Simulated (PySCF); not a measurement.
**BNH2F2 (SMILES NB(F)F): MP2/x2c-TZVPPall (sfX2C)**

Aim: the vertical ionisation energy of BNH2F2 at MP2/x2c-TZVPPall (sfX2C), from 2 runs. Input form: a Python script.

Program for the calculation: PySCF 2.14.0.

## 1. The structure to begin with

The species is BNH2F2 (6 atoms), meant as a singlet with charge 0. As SMILES, `NB(F)F`. The shape is that of a PBE0-D4/def2-TZVP optimisation.

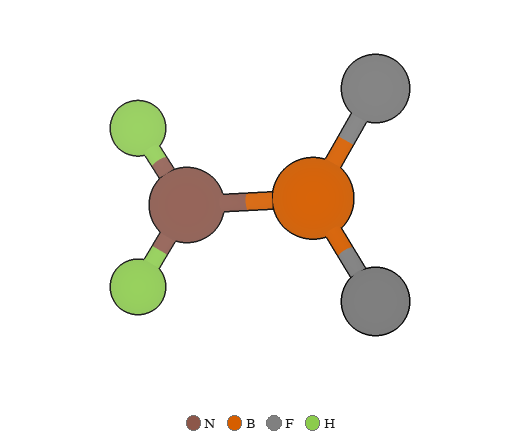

Viewed from a chosen angle; nitrogen brown, boron orange, fluorine grey, hydrogen green.

## 2. The energy at MP2/x2c-TZVPPall (sfX2C)

geometry.xyz reads:

```xyz
6

N     -0.210700     0.687600    -0.156800
B      0.195300    -0.614700     0.121200
F     -0.667400    -1.526100     0.560300
F      1.459700    -0.991800    -0.042700
H      0.425000     1.389500    -0.488700
H     -1.159800     0.991400    -0.039400
```

run.py reads:

```python
from pyscf import gto, scf, mp

mol = gto.M(
    atom='geometry.xyz',
    verbose=3,
    max_memory=1860,
    spin=0,
    basis='x2c-tzvppall',
)

mf = scf.RHF(mol)
mf = mf.sfx2c1e()
mf.conv_tol = 1e-10
mf.kernel()
if not mf.converged:
    mf = mf.newton().run(mf.mo_coeff, mf.mo_occ)

pt = mp.MP2(mf, frozen=4).run()
e_final = pt.e_tot
print(f'total energy: {e_final:.8f} hartree')
```

The run is started by

```bash
$ OMP_NUM_THREADS=1 python run.py
```

Standard output:

```text
converged SCF energy = -279.694574445923
E(RMP2) = -280.497095402227  E_corr = -0.80252095630381
E(SCS-RMP2) = -280.478647322949  E_corr = -0.784072877025166
total energy: -280.49709540 hartree
```

Run time: 8.4 s. Hardware: 1 thread of Arm Neoverse V2, shared host; peak memory 0.79 GiB.

## 3. The doublet cation, same level

calc.py reads:

```python
from pyscf import gto, scf, mp

system = gto.M(
    atom='''
N   -0.210700   0.687600  -0.156800
B    0.195300  -0.614700   0.121200
F   -0.667400  -1.526100   0.560300
F    1.459700  -0.991800  -0.042700
H    0.425000   1.389500  -0.488700
H   -1.159800   0.991400  -0.039400
''',
    verbose=4,
    charge=1,
    basis='x2c-tzvppall',
    spin=1,
    max_memory=1860,
)

mf = scf.UHF(system)
mf = mf.sfx2c1e()
mf.conv_tol = 1e-10
mf.kernel()
if not mf.converged:
    mf = mf.newton().run(mf.mo_coeff, mf.mo_occ)

pt = mp.MP2(mf, frozen=4).run()
energy = pt.e_tot
print('E(%s) = %.9f' % ('MP2', energy))
```

The run is started by

```bash
$ OMP_NUM_THREADS=1 python calc.py
```

Standard output:

```text
PySCF version 2.14.0

[INPUT] num. atoms = 6
[INPUT] num. electrons = 31
[INPUT] charge = 1
[INPUT] spin (= nelec alpha-beta = 2S) = 1
[INPUT] symmetry False subgroup None
[INPUT] Mole.unit = angstrom
[INPUT] Symbol           X                Y                Z      unit          X                Y                Z       unit  Magmom
[INPUT]  1 N     -0.210700000000   0.687600000000  -0.156800000000 AA   -0.398165294446   1.299375683251  -0.296309056332 Bohr   0.0
[INPUT]  2 B      0.195300000000  -0.614700000000   0.121200000000 AA    0.369063512128  -1.161614648770   0.229034806297 Bohr   0.0
[INPUT]  3 F     -0.667400000000  -1.526100000000   0.560300000000 AA   -1.261203215535  -2.883911038699   1.058813547594 Bohr   0.0
[INPUT]  4 F      1.459700000000  -0.991800000000  -0.042700000000 AA    2.758433224028  -1.874230370344  -0.080691305519 Bohr   0.0
[INPUT]  5 H      0.425000000000   1.389500000000  -0.488700000000 AA    0.803133602940   2.625774450083  -0.923509157075 Bohr   0.0
[INPUT]  6 H     -1.159800000000   0.991400000000  -0.039400000000 AA   -2.191704359271   1.873474479894  -0.074455209308 Bohr   0.0

nuclear repulsion = 112.807430882857
number of shells = 22
number of NR pGTOs = 216
number of NR cGTOs = 152
basis = x2c-tzvppall
ecp = {}

[... 73 lines left out ...]
converged SCF energy = -279.321413956333  <S^2> = 0.7585201  2S+1 = 2.008502
[... 1 line left out ...]
******** <class 'pyscf.mp.ump2.UMP2'> ********
nocc = (np.int64(12), np.int64(11)), nmo = (148, 148)
frozen orbitals 4
E(UMP2) = -280.071565905017  E_corr = -0.75015194868357
E(SCS-UMP2) = -280.055530437771  E_corr = -0.734116481437511
E_corr(same-spin) = -0.191614450364739
E_corr(oppo-spin) = -0.558537498318832
E(MP2) = -280.071565905
```

Run time: 29 s. Hardware: 1 thread of Arm Neoverse V2, shared host; peak memory 1.1 GiB.

## 4. Outcome

Level: MP2/x2c-TZVPPall (sfX2C), 4 core orbitals frozen.

| quantity | value |
| --- | --- |
| singlet BNH2F2: total energy | -280.49710 Eh |
| singlet BNH2F2: dipole moment (Hartree–Fock density) | 2.77 D |
| singlet BNH2F2: HOMO energy (Hartree–Fock orbitals) | -12.37 eV |
| singlet BNH2F2: LUMO energy (Hartree–Fock orbitals) | 2.98 eV |
| singlet BNH2F2: HOMO–LUMO gap (Hartree–Fock orbitals) | 15.35 eV |
| singlet BNH2F2: correlation energy (4 core orbitals frozen) | -802.5 mEh |
| doublet cation: total energy | -280.07157 Eh |
| doublet cation: HOMO energy (Hartree–Fock orbitals) (highest over α and β) | -23.64 eV |
| doublet cation: LUMO energy (Hartree–Fock orbitals) (lowest over α and β) | -8.48 eV |
| doublet cation: correlation energy (4 core orbitals frozen) | -750.2 mEh |
| doublet cation: ⟨S²⟩ of the reference determinant | 0.759 |
| vertical ionisation energy (to the doublet cation) | 11.579 eV |

The vertical ionisation energy comes to 11.58 eV (267 kcal/mol). Mulliken charges (doublet cation) of the mean-field density run from -0.24 on F3 to +0.76 on B2.
